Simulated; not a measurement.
# Be: a trial structure relaxed

The task: take a trial cell of Be to zero force and stress.

Computed with an electronic-structure code (DFT PBE, scalar-relativistic, plane waves, PAW, unless a step's input says otherwise).

**1. The structure to begin with**

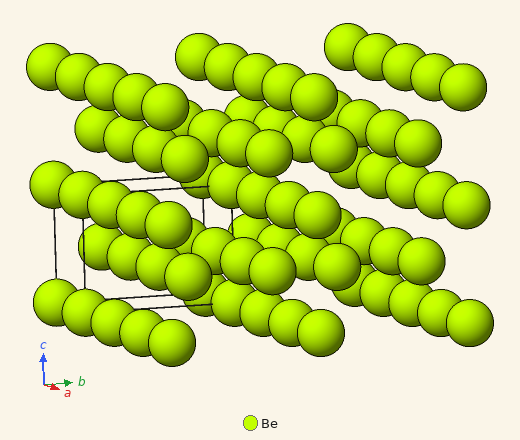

The starting structure, seen slightly off an axis (beryllium green). 4×2×2 cells are drawn. Atoms on the faces are drawn again on the opposite ones.

Coordinates:

```xyz
3
Lattice="1.9064 0.0000 0.0000 0.0000 4.3005 0.0000 -0.2260 0.0000 3.1255" Properties=species:S:1:pos:R:3 pbc="T T T"
Be    0.8402    3.3679    1.5628
Be    0.8402    0.9326    1.5628
Be    0.0000    0.0000    0.0000
```

A structure generator made this guess: random cell by space group and Wyckoff sites (P2/m, No. 10). The dimensions are guesses.

**2. Probe: one point on a coarse mesh**

Contents of input.yaml:

```yaml
crystal:
  lattice:
    - [1.90643178, 0.0, 0.0]
    - [0.0, 4.30047412, 0.0]
    - [-0.22599784, 0.0, 3.125502]
  atoms:
    - { symbol: Be, position: [0.5, 0.78314786, 0.5] }
    - { symbol: Be, position: [0.5, 0.21685214, 0.5] }
    - { symbol: Be, position: [0.0, 0.0, 0.0] }
basis:
  ecutwfc: 420
kpoints:
  mp_grid: { grid: [8, 4, 6] }
hamiltonian:
  xc: pbe
scf:
  occupations: { method: gaussian, width: 0.1 }
  lower_state_search: "off"
output:
  forces: true
  stress: true
  eigenvalues: true
```

Started as:

```sh
dft run input.yaml --threads 1 --pin off --max-ram 2560MiB --backend cpu --events-out ev --progress --plain --runs-dir out
```

The program printed (excerpt; [...] marks lines left out):

```text
Warning: RAYON_NUM_THREADS=1 ignored (pool sized by the plan → 1); use --threads N
[...]
Pseudopotentials: kind: paw
Pseudopotential: Be, paw, valence charge 2, recommended cutoff 420 eV (normal), Be.paw
Functional definition: PBE
[...]
Crystal: 3 atoms, lattice volume = 25.625 Å³
Basis set: ecut = 420 eV, 509 PW (Γ), exchange–correlation on 30×60×48 points (8 copies of the dense FFT grid, shifted against one another)
Bands: 7, of which v1, the nominal top of the filled ones, is band 3 counted from 1 (2 counted from 0)
Symmetry: 4 space group operations
Space group: P2/m (ITA 10), of the structure as read, at distance tolerance 2.9e-5 Å
k-points: 78 of 192
[...]
SCF iter   1: F=—  HF=-276.094543 eV  |F-HF|=—  |Δ(HF+E_count)|=         —  Δρ=4.38e-3  dr2=5.40e-3  ethr=1.77e-3  ⟨swp⟩=5.3  Hψ=4738  notcnv=0
[...]
SCF iter   6: F=-276.093836 eV  HF=-276.093836 eV  |F-HF|=9.53e-10  |Δ(HF+E_count)|=   4.21e-8  Δρ=3.47e-6  dr2=3.40e-9  ethr=1.67e-9  ⟨swp⟩=5.3  Hψ=2523  notcnv=0
[...]
SCF converged after 6 iterations
Free energy (F): -276.093836 eV
[...]
E sigma→0 (E₀):  -276.092144 eV
Entropy (-TS):   -0.003384 eV (-1.128 meV/atom)
Fermi energy:    5.935508 eV
[...]
--- Forces (eV/Å), atoms counted from 1 ---
  atom   1  Be     0.00000000    -2.43445813     0.00000000
  atom   2  Be     0.00000000     2.43445813     0.00000000
  atom   3  Be     0.00000000     0.00000000     0.00000000
[...]
--- Stress (GPa, compression-positive) ---
       50.097543       0.000000      12.294275
        0.000000       5.635317       0.000000
       12.294274       0.000000      28.344307
  P = ⅓ Tr σ = 28.0257 GPa (280.257 kbar)
--- Band table (eV; the first three rows and the last of 78) ---
  k-point 0: bands = ["-4.2844", "2.3615", "3.0959", "4.1843", "12.1218", "12.4162", "17.0613"]
[...]
```

It took 2 s on 1 thread of Arm Neoverse N1, shared host; peak memory 0.27 GiB.

The probe gives pressure 28.0 GPa, largest force 2.43 eV/Å, gap on this mesh none (metal). A guess like this is first relaxed loosely on the coarse mesh.

**3. Rough relaxation on the coarse mesh**

Edit input.yaml of step 2 so:

```diff
@@ -22 +22,6 @@
   eigenvalues: true
+relax:
+  adjacent_minimum: "off"
+  f_tol: 0.04
+  max_steps: 70
+  cell: { stress_tol: 0.4 }
```

Started as:

```sh
dft run input.yaml --threads 1 --pin off --max-ram 2560MiB --backend cpu --events-out ev --progress --plain --runs-dir out
```

The program printed:

```text
Warning: RAYON_NUM_THREADS=1 ignored (pool sized by the plan → 1); use --threads N
Engine: dft, aarch64-unknown-linux-gnu
[... 3 set-up lines as earlier in the session ...]
  parameter kappa = 0.804
  parameter beta = 0.06672455060314922
  exchange = pbe_x(kappa = kappa, mu = beta*pi^2/3)
  correlation = pbe_c(beta = beta)
Crystal: 3 atoms, lattice volume = 25.625 Å³
Basis set: ecut = 420 eV, 509 PW (Γ), exchange–correlation on 30×60×48 points (8 copies of the dense FFT grid, shifted against one another)
Bands: 7, of which v1, the nominal top of the filled ones, is band 3 counted from 1 (2 counted from 0)
[... 2 set-up lines as earlier in the session ...]
k-points: 78 of 192
Non-local potential: Be, projectors of the file, l = 0: 2, l = 1: 2, l = 2: 1
PAW form: soft (Blöchl's): semilocal exchange-correlation on the pseudo side does not see the compensation charge
PAW one-centre angular grid: Be, 110 points (default); XC on 64 Gauss nodes
Initial density: superposition of atomic densities (neutral atoms: chi_scale 0, normalization atom), corrected by the library's trained network
Initial wavefunctions: pseudopotential atomic-orbital guess
Functional: x = pbe(κ = 0.804, μ = 0.2195149727645171), c = pbe(β = 0.06672455060314922)
SCF iter   1: F=—  HF=-276.094543 eV  |F-HF|=—  |Δ(HF+E_count)|=         —  Δρ=4.38e-3  dr2=5.40e-3  ethr=1.77e-3  ⟨swp⟩=5.3  Hψ=4739  notcnv=0
preconditioner: auto → none  [metal: Δε(μ)=0.032 eV  Ē_g=10.253 eV  σ=0.100 eV  W_gap=0.18  n_scr=4 (ndim 8)  ℏωp=18.0 eV  f_vac=0.000  D(μ)=0.64/eV (n_scr^D=4)  sad-step TF]
SCF iter   2: F=—  HF=-276.094452 eV  |F-HF|=—  |Δ(HF+E_count)|=   9.07e-5  Δρ=2.59e-3  dr2=1.96e-3  ethr=9.00e-5  ⟨swp⟩=1.0  Hψ=1170  notcnv=0
SCF iter   3: F=—  HF=-276.093905 eV  |F-HF|=—  |Δ(HF+E_count)|=   5.47e-4  Δρ=1.58e-4  dr2=1.09e-5  ethr=3.26e-5  ⟨swp⟩=1.9  Hψ=675  notcnv=0
SCF iter   4: F=—  HF=-276.093837 eV  |F-HF|=—  |Δ(HF+E_count)|=   6.86e-5  Δρ=6.56e-5  dr2=3.06e-6  ethr=1.82e-7  ⟨swp⟩=2.2  Hψ=759  notcnv=0
SCF iter   5: F=—  HF=-276.093836 eV  |F-HF|=—  |Δ(HF+E_count)|=   1.10e-6  Δρ=1.65e-5  dr2=1.02e-7  ethr=5.10e-8  ⟨swp⟩=2.2  Hψ=662  notcnv=0
SCF iter   6: F=-276.093836 eV  HF=-276.093836 eV  |F-HF|=8.68e-10  |Δ(HF+E_count)|=   4.01e-8  Δρ=3.40e-6  dr2=3.26e-9  ethr=1.67e-9  ⟨swp⟩=5.3  Hψ=2536  notcnv=0
SCF 1 converged in 6 iterations: F = -276.093836 eV  dr2 = 3.26e-9
relax step   1: F+E_penalty+E_count = -276.09383571 eV  Δ(F+E_penalty+E_count) = +0.000e0 eV  max|allowed force component| = 2.434e0 eV/Å  Δτ_max = 0.0000 Å  P = +28.026 GPa  Ω = 25.625 Å³  (6 SCF iters, dr2 threshold 1.00e-7 eV, accepted)
Crystal: 3 atoms, lattice volume = 26.018 Å³
Basis set: ecut = 420 eV, 513 PW (Γ), exchange–correlation on 30×60×48 points (8 copies of the dense FFT grid, shifted against one another)
Initial density: handed on by an earlier stage of this run
Initial wavefunctions: those handed on with the density
iter 1 solved again at ethr=1.74e-3 eV; its pass at ethr=3.10e-3 eV (dr2=1.04e-1 eV) is discarded
SCF iter   1: F=—  HF=-276.748868 eV  |F-HF|=—  |Δ(HF+E_count)|=         —  Δρ=1.17e-2  dr2=1.04e-1  ethr=1.74e-3  ⟨swp⟩=1.0  Hψ=5548  notcnv=0
preconditioner: auto → none  [metal: Δε(μ)=0.069 eV  Ē_g=10.057 eV  σ=0.100 eV  W_gap=0.37  n_scr=4 (ndim 8)  ℏωp=17.8 eV  f_vac=0.000  D(μ)=0.35/eV (n_scr^D=2)]
SCF iter   2: F=—  HF=-276.712789 eV  |F-HF|=—  |Δ(HF+E_count)|=   3.61e-2  Δρ=2.82e-3  dr2=3.01e-3  ethr=1.73e-3  ⟨swp⟩=2.3  Hψ=1005  notcnv=0
SCF iter   3: F=—  HF=-276.712005 eV  |F-HF|=—  |Δ(HF+E_count)|=   7.84e-4  Δρ=1.34e-3  dr2=3.09e-4  ethr=5.02e-5  ⟨swp⟩=1.2  Hψ=1078  notcnv=0  defer=1
SCF iter   4: F=—  HF=-276.711995 eV  |F-HF|=—  |Δ(HF+E_count)|=   1.00e-5  Δρ=2.12e-4  dr2=9.03e-6  ethr=5.14e-6  ⟨swp⟩=1.3  Hψ=570  notcnv=0  defer=1
SCF iter   5: F=—  HF=-276.711897 eV  |F-HF|=—  |Δ(HF+E_count)|=   9.81e-5  Δρ=4.49e-5  dr2=2.94e-7  ethr=5.00e-9  ⟨swp⟩=4.3  Hψ=3117  notcnv=0
SCF iter   6: F=-276.711897 eV  HF=-276.711897 eV  |F-HF|=2.10e-9  |Δ(HF+E_count)|=   9.99e-8  Δρ=2.70e-6  dr2=3.28e-9  ethr=4.90e-9  ⟨swp⟩=2.9  Hψ=1780  notcnv=0
SCF 2 converged in 6 iterations: F = -276.711897 eV  dr2 = 3.28e-9
relax step   2: F+E_penalty+E_count = -276.71189716 eV  Δ(F+E_penalty+E_count) = -6.181e-1 eV  max|allowed force component| = 1.280e0 eV/Å  Δτ_max = 0.0767 Å  P = +17.827 GPa  Ω = 26.018 Å³  energy of the carried Pulay correction = -6.810e-5 eV  (6 SCF iters, dr2 threshold 3.00e-7 eV, accepted)
Crystal: 3 atoms, lattice volume = 27.640 Å³
Basis set: ecut = 420 eV, 561 PW (Γ), exchange–correlation on 30×60×48 points (8 copies of the dense FFT grid, shifted against one another)
iter 1 solved again at ethr=1.98e-3 eV; its pass at ethr=3.10e-3 eV (dr2=1.19e-1 eV) is discarded
SCF iter   1: F=—  HF=-277.002399 eV  |F-HF|=—  |Δ(HF+E_count)|=         —  Δρ=1.14e-2  dr2=1.19e-1  ethr=1.98e-3  ⟨swp⟩=1.0  Hψ=5477  notcnv=0
preconditioner: auto → none  [metal: Δε(μ)=0.056 eV  Ē_g=9.630 eV  σ=0.100 eV  W_gap=0.30  n_scr=4 (ndim 8)  ℏωp=17.3 eV  f_vac=0.000  D(μ)=0.94/eV (n_scr^D=8)]
SCF iter   2: F=—  HF=-276.964634 eV  |F-HF|=—  |Δ(HF+E_count)|=   3.78e-2  Δρ=3.12e-3  dr2=7.16e-3  ethr=1.98e-3  ⟨swp⟩=2.4  Hψ=1014  notcnv=0
SCF iter   3: F=—  HF=-276.962239 eV  |F-HF|=—  |Δ(HF+E_count)|=   2.40e-3  Δρ=8.97e-4  dr2=1.47e-4  ethr=1.19e-4  ⟨swp⟩=1.3  Hψ=1078  notcnv=0
SCF iter   4: F=—  HF=-276.962161 eV  |F-HF|=—  |Δ(HF+E_count)|=   7.77e-5  Δρ=2.58e-4  dr2=8.04e-6  ethr=2.46e-6  ⟨swp⟩=2.1  Hψ=744  notcnv=0
SCF iter   5: F=-276.962158 eV  HF=-276.962158 eV  |F-HF|=1.20e-7  |Δ(HF+E_count)|=   3.11e-6  Δρ=2.14e-5  dr2=2.18e-7  ethr=5.00e-9  ⟨swp⟩=4.2  Hψ=3116  notcnv=0
SCF 3 converged in 5 iterations: F = -276.962158 eV  dr2 = 2.18e-7
relax step   3: F+E_penalty+E_count = -276.96215809 eV  Δ(F+E_penalty+E_count) = -2.503e-1 eV  max|allowed force component| = 1.782e-1 eV/Å  Δτ_max = 0.0496 Å  P = +7.326 GPa  Ω = 27.640 Å³  energy of the carried Pulay correction = -3.387e-4 eV  (5 SCF iters, dr2 threshold 3.00e-7 eV, accepted)
Crystal: 3 atoms, lattice volume = 29.577 Å³
Basis set: ecut = 420 eV, 577 PW (Γ), exchange–correlation on 30×60×48 points (8 copies of the dense FFT grid, shifted against one another)
iter 1 solved again at ethr=4.29e-4 eV; its pass at ethr=3.10e-3 eV (dr2=2.58e-2 eV) is discarded
SCF iter   1: F=—  HF=-277.019054 eV  |F-HF|=—  |Δ(HF+E_count)|=         —  Δρ=4.98e-3  dr2=2.57e-2  ethr=4.29e-4  ⟨swp⟩=1.0  Hψ=5119  notcnv=0
preconditioner: auto → none  [metal: Δε(μ)=0.032 eV  Ē_g=9.221 eV  σ=0.100 eV  W_gap=0.18  n_scr=4 (ndim 8)  ℏωp=16.7 eV  f_vac=0.000  D(μ)=1.37/eV (n_scr^D=8)]
SCF iter   2: F=—  HF=-277.010982 eV  |F-HF|=—  |Δ(HF+E_count)|=   8.07e-3  Δρ=1.73e-3  dr2=2.09e-3  ethr=4.28e-4  ⟨swp⟩=2.5  Hψ=1001  notcnv=0
SCF iter   3: F=—  HF=-277.010356 eV  |F-HF|=—  |Δ(HF+E_count)|=   6.26e-4  Δρ=6.06e-4  dr2=1.25e-4  ethr=3.48e-5  ⟨swp⟩=1.9  Hψ=781  notcnv=0
SCF iter   4: F=—  HF=-277.010336 eV  |F-HF|=—  |Δ(HF+E_count)|=   1.99e-5  Δρ=2.03e-4  dr2=1.07e-5  ethr=2.08e-6  ⟨swp⟩=1.9  Hψ=695  notcnv=0
SCF iter   5: F=-277.010333 eV  HF=-277.010333 eV  |F-HF|=6.21e-8  |Δ(HF+E_count)|=   2.89e-6  Δρ=3.59e-5  dr2=2.25e-7  ethr=5.00e-9  ⟨swp⟩=3.7  Hψ=2761  notcnv=0
SCF 4 converged in 5 iterations: F = -277.010333 eV  dr2 = 2.25e-7
relax step   4: F+E_penalty+E_count = -277.01033345 eV  Δ(F+E_penalty+E_count) = -4.818e-2 eV  max|allowed force component| = 1.910e-2 eV/Å  Δτ_max = 0.0043 Å  P = +0.363 GPa  Ω = 29.577 Å³  energy of the carried Pulay correction = -6.410e-4 eV  (5 SCF iters, dr2 threshold 3.00e-7 eV, accepted)
Crystal: 3 atoms, lattice volume = 29.701 Å³
iter 1 solved again at ethr=5.65e-6 eV; its pass at ethr=3.10e-3 eV (dr2=3.39e-4 eV) is discarded
SCF iter   1: F=—  HF=-277.010885 eV  |F-HF|=—  |Δ(HF+E_count)|=         —  Δρ=7.59e-4  dr2=3.42e-4  ethr=5.65e-6  ⟨swp⟩=1.0  Hψ=4648  notcnv=0
preconditioner: auto → none  [metal: Δε(μ)=0.013 eV  Ē_g=9.217 eV  σ=0.100 eV  W_gap=0.07  n_scr=4 (ndim 8)  ℏωp=16.7 eV  f_vac=0.000  D(μ)=1.26/eV (n_scr^D=8)]
SCF iter   2: F=—  HF=-277.010788 eV  |F-HF|=—  |Δ(HF+E_count)|=   9.62e-5  Δρ=2.29e-4  dr2=2.73e-5  ethr=5.65e-6  ⟨swp⟩=2.1  Hψ=722  notcnv=0
SCF iter   3: F=—  HF=-277.010798 eV  |F-HF|=—  |Δ(HF+E_count)|=   9.51e-6  Δρ=9.47e-5  dr2=3.32e-6  ethr=4.54e-7  ⟨swp⟩=2.2  Hψ=689  notcnv=0
SCF iter   4: F=—  HF=-277.010797 eV  |F-HF|=—  |Δ(HF+E_count)|=   8.23e-7  Δρ=3.88e-5  dr2=5.53e-7  ethr=5.53e-8  ⟨swp⟩=1.2  Hψ=562  notcnv=0
SCF iter   5: F=-277.010797 eV  HF=-277.010797 eV  |F-HF|=7.92e-9  |Δ(HF+E_count)|=   1.59e-7  Δρ=9.07e-6  dr2=2.30e-8  ethr=5.00e-9  ⟨swp⟩=4.2  Hψ=1701  notcnv=0
SCF 5 converged in 5 iterations: F = -277.010797 eV  dr2 = 2.30e-8
relax step   5: F+E_penalty+E_count = -277.01079690 eV  Δ(F+E_penalty+E_count) = -4.635e-4 eV  max|allowed force component| = 2.196e-2 eV/Å  Δτ_max = 0.0009 Å  P = -0.008 GPa  Ω = 29.701 Å³  energy of the carried Pulay correction = -6.597e-4 eV  (5 SCF iters, dr2 threshold 3.00e-7 eV, accepted)
Initial wavefunctions: pseudopotential atomic-orbital guess (no wavefunctions were taken with the density)
iter 1 solved again at ethr=2.34e-8 eV; its pass at ethr=3.10e-3 eV (dr2=1.41e-6 eV) is discarded
SCF iter   1: F=—  HF=-277.012970 eV  |F-HF|=—  |Δ(HF+E_count)|=         —  Δρ=1.80e-4  dr2=1.03e-6  ethr=2.34e-8  ⟨swp⟩=3.4  Hψ=6142  notcnv=0
preconditioner: auto → none  [metal: Δε(μ)=0.029 eV  Ē_g=9.217 eV  σ=0.100 eV  W_gap=0.16  n_scr=4 (ndim 8)  ℏωp=16.7 eV  f_vac=0.000  D(μ)=1.29/eV (n_scr^D=8)]
SCF iter   2: F=—  HF=-277.012992 eV  |F-HF|=—  |Δ(HF+E_count)|=   2.27e-5  Δρ=9.11e-5  dr2=2.62e-7  ethr=1.72e-8  ⟨swp⟩=2.0  Hψ=783  notcnv=0
SCF iter   3: F=—  HF=-277.012995 eV  |F-HF|=—  |Δ(HF+E_count)|=   2.41e-6  Δρ=4.73e-6  dr2=1.73e-8  ethr=4.37e-9  ⟨swp⟩=2.0  Hψ=784  notcnv=0
SCF iter   4: F=-277.012995 eV  HF=-277.012995 eV  |F-HF|=2.52e-10  |Δ(HF+E_count)|=   4.59e-9  Δρ=1.39e-6  dr2=2.93e-10  ethr=3.20e-11  ⟨swp⟩=3.0  Hψ=1923  notcnv=0
SCF 6 converged in 4 iterations: F = -277.012995 eV  dr2 = 2.93e-10
relax step   6: F+E_penalty+E_count = -277.01299477 eV  Δ(F+E_penalty+E_count) = -2.198e-3 eV  max|allowed force component| = 2.129e-2 eV/Å  Δτ_max = 0.0000 Å  P = +0.073 GPa  Ω = 29.701 Å³  stress off target by 2.53e-1 GPa  SCF on the basis re-selected at this cell (its energy is not comparable with the rows above)  (4 SCF iters)
basis re-selected at this cell: Δ(F+E_penalty+E_count) = -2.198e-3 eV, ΔP = +0.081 GPa vs the last step (what re-selecting the basis moved, of the pressure what is left beyond the Pulay correction that the steps carried, after the strain that the cell walked since its last selection, with what the two solves' SCF thresholds leave and, on support functions, any second-order correction that the steps lacked; it is no measure of the basis error at this ecutwfc). This SCF's stress stands 2.53e-1 GPa from its target on what of the cell is left free (relax.cell.stress_tol is 4.00e-1 GPa) and its largest allowed force component is 2.13e-2 eV/Å (relax.f_tol is 4.00e-2 eV/Å): within both
SCF converged after 4 iterations
Free energy (F): -277.012995 eV
Harris-Foulkes:  -277.012995 eV  (|F-HF|=2.52e-10)
Internal energy: -277.006542 eV  (E = F + TS)
E sigma→0 (E₀):  -277.009768 eV
Entropy (-TS):   -0.006453 eV (-2.151 meV/atom)
Fermi energy:    5.029264 eV
--- Per-component energies (eV) ---
  E_band       = 7.584543
  E_kinetic    = 59.044519
  E_local      = -11.555158  (includes V_loc(G=0)·N_el)
  E_nonlocal   = 14.451316
  E_hartree    = 4.990113
  E_xc         = -57.447280
  E_vxc        = -59.920724  (∫ρ·V_xc dr)
  E_paw        = -178.846280  (= ΣΔE_a)
  E_vpaw       = -4.415647  (= ΣTr[D̂ρ^β])
  E_aug_tail   = -0.000002  (compensation charges beyond the density's cutoff)
  E_ewald      = -107.643770
  E_smearing   = -0.006453  (= −TS)
  E_closure    = 0.000000  (closes the sum)
  Σ components = -277.012995   (vs F -277.012995, Δ=0.00e0)
--- Forces (eV/Å), atoms counted from 1 ---
  atom   1  Be    -0.00000000     0.02129440     0.00000000
  atom   2  Be     0.00000000    -0.02129440    -0.00000000
  atom   3  Be     0.00000000     0.00000000     0.00000000
  max |Σ_I F_I| component: 0.00e0 eV/Å
--- Stress (GPa, compression-positive) ---
       -0.229490       0.000000      -0.002606
        0.000000       0.253439      -0.000000
       -0.002607      -0.000000       0.193646
  P = ⅓ Tr σ = 0.0725 GPa (0.725 kbar)
--- Band table (eV; the first three rows and the last of 78) ---
  k-point 0: bands = ["-4.3389", "1.8334", "3.3905", "3.5910", "9.6017", "11.4766", "14.9412"]
  k-point 1: bands = ["-4.0790", "1.8653", "2.3771", "3.5854", "10.2607", "11.5350", "12.8329"]
  k-point 2: bands = ["-3.3198", "0.0834", "2.4211", "4.0897", "8.5133", "10.6799", "15.5255"]
  k-point 77: bands = ["3.0584", "3.5911", "5.0274", "7.0280", "8.9378", "9.5485", "10.2458"]
--- Relaxed structure (5 steps of the walk, 5 accepted, 1 SCFs on fresh bases) ---
  F+E_penalty+E_count = -277.01299477 eV   max|allowed force component| = 2.129e-2 eV/Å   (the final SCF, on the basis selected at the relaxed cell)
  cell:  # Å, volume = 29.7014 Å³
    - [2.096813591252298, 0.0, 0.07620605309006115]
    - [0.0, 4.173029010429928, 0.0]
    - [-0.12363052989001781, 0.0, 3.389932427358455]
  atoms:
    - { symbol: Be, position: [0.5, 0.7529855477444651, 0.5000000000000001] }
    - { symbol: Be, position: [0.5, 0.24701445225553484, 0.5000000000000001] }
    - { symbol: Be, position: [0.0, 0.0, 0.0] }
```

Run time: 14 s. Hardware: 1 thread of Arm Neoverse N1, shared host; peak memory 0.29 GiB.

Relaxation path:

```csv
step,E - E(step 1) (eV/cell),largest force component (eV/Å),pressure (GPa),volume (Å³)
1,0.0000,2.4345,28.03,25.62
2,-0.6181,1.2796,17.83,26.02
3,-0.8683,0.1782,7.33,27.64
4,-0.9165,0.0191,0.36,29.58
5,-0.9170,0.0220,-0.01,29.70
6,-0.9192,0.0213,0.07,29.70
```

Step 1 is the start. Step 6 repeats the geometry before it on a plane-wave basis chosen anew for that cell, so its energy need not be comparable with the rows above.

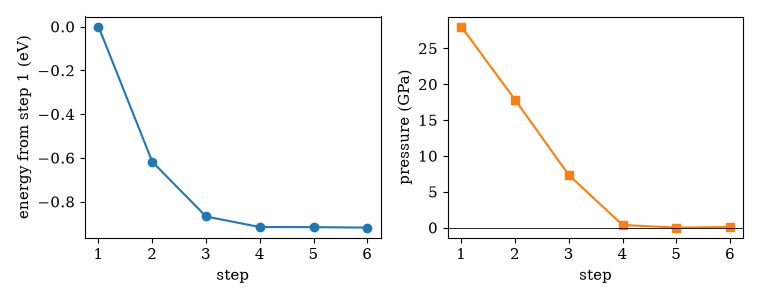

Energy and pressure along the relaxation.

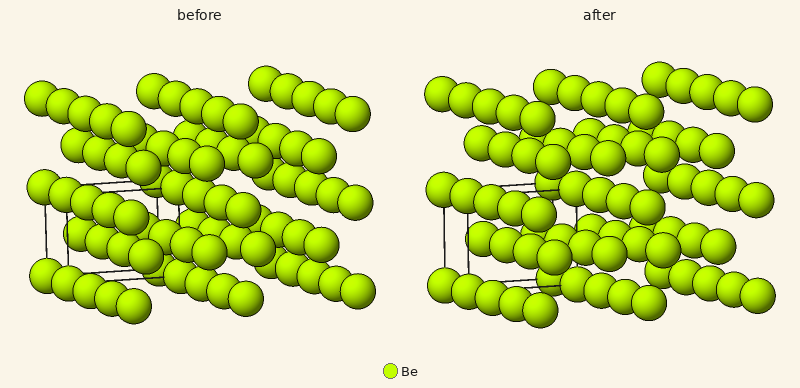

The structure before (left) and after (right) the relaxation, drawn at the same scale.

|  | before | after | change |
| --- | --- | --- | --- |
| a (Å) | 1.906 | 2.098 | +10.1 % |
| b (Å) | 4.300 | 4.173 | -3.0 % |
| c (Å) | 3.134 | 3.392 | +8.2 % |
| β (°) | 94.14 | 90.01 | -4.4 % |
| volume (Å³/atom) | 8.54 | 9.90 | +15.9 % |
| shortest distance (Å) | 1.865 | 2.062 | +10.5 % |
| space group (0.01 Å) | P2/m | Pmmm | changed |

[end of part 1 of 2]
